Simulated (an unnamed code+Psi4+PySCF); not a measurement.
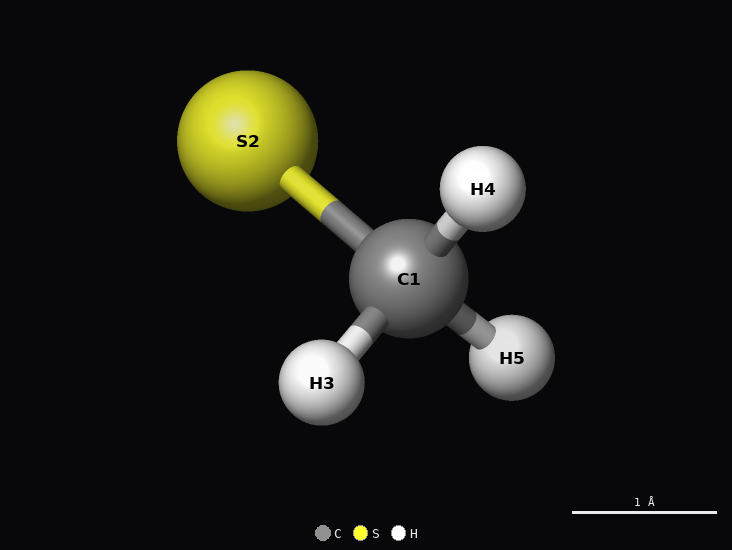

Source: calculation with the unnamed code+Psi4+PySCF.

Atoms carry their numbers in the input. The species is neutral and a spin doublet. Geometry: a fixed input geometry, not necessarily a minimum.

What are the angles S2–C1–H3, S2–C1–H4, H3–C1–H4, H4–C1–H5?

```csv
angle,degrees
S2–C1–H3,107.0
S2–C1–H4,111.6
H3–C1–H4,108.0
H4–C1–H5,110.4
```
